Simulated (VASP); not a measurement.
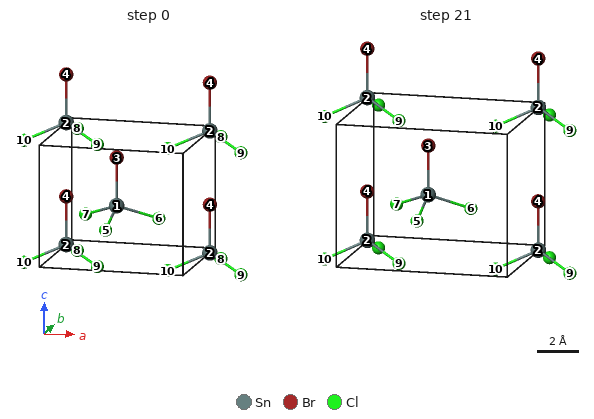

The structure of a crystal of SnBrCl3 (a generated structure, set up in Pmn2_1) before (left) and after (right) a relaxation, at one scale.

The picture is a ball-and-stick view of the cell of the calculation, seen slightly off an axis.

The run lets cell and atoms move.

Computed with VASP 6.6.1, Kohn-Sham DFT of a periodic cell, PBE, VASP PAW PBE potentials, recommended.

Input
```
SYSTEM = SnBrCl3
PREC     = Normal         ! precision mode
ENCUT    = 520            ! plane-wave cutoff, eV
EDIFF    = 1E-4           ! SCF threshold, eV
ISMEAR   = 0              ! smearing method
SIGMA    = 0.15           ! smearing width, eV
LREAL    = Auto         
LASPH    = .TRUE.         ! aspherical terms in the spheres
NELM     = 60             ! most SCF steps
ALGO     = Fast           ! electronic algorithm
ISIF     = 3              ! what is computed and relaxed
LWAVE    = .FALSE.        ! write WAVECAR
LCHARG   = .FALSE.        ! write CHGCAR
GGA      = PE             ! functional
IBRION   = 2              ! ionic algorithm
NSW      = 24             ! ionic steps
EDIFFG   = -0.08          ! ionic threshold
```

Command:
```bash
cat potpaw_PBE.64/Sn_d/POTCAR potpaw_PBE.64/Br/POTCAR potpaw_PBE.64/Cl/POTCAR > POTCAR
mpirun -np 1 vasp_std > vasp.out
```

What changed between the two?

Over 21 geometry steps the energy falls by 0.965 eV per cell of the calculation. The largest force component goes from 0.46 to 0.073 eV/Å. Pressure: 4.56 GPa at the start and −0.06 GPa at the end. The largest moves relative to the cell, 0.38 Å, are those of Cl6, Cl7, Cl9 and Cl10. Cl9 goes along [−2 1 1]. Largest moves by element: Cl 0.38 Å, Br 0.34 Å, Sn 0.04 Å. The volume changes by +60.8 %, with a 7.300 → 8.689 Å (+19.0 %), b 6.300 → 7.270 Å (+15.4 %), c 6.150 → 7.197 Å (+17.0 %). Among the contacts that change: Sn1–Cl5 2.280 → 2.325 Å, Sn1–Br3 2.429 → 2.468 Å. Among the angles between lasting bonds that change: Br3–Sn1–Cl5 109.5° → 112.1°. The space group stays Pmn2_1 (No. 31). The volume changes by over a tenth within one run on a fixed set of plane waves, so the end point should be relaxed again from the new cell.

Limits of the set-up: without a dispersion correction the spacing of layers or molecules that only dispersion holds together is unreliable.

Time and hardware: the PBE cell relaxation behind this (10 atoms in its input) took 12 min (wall time) on one MPI rank of Intel Xeon Platinum 8259CL (Skylake/Cascade Lake). The host was shared, so the time is rough.
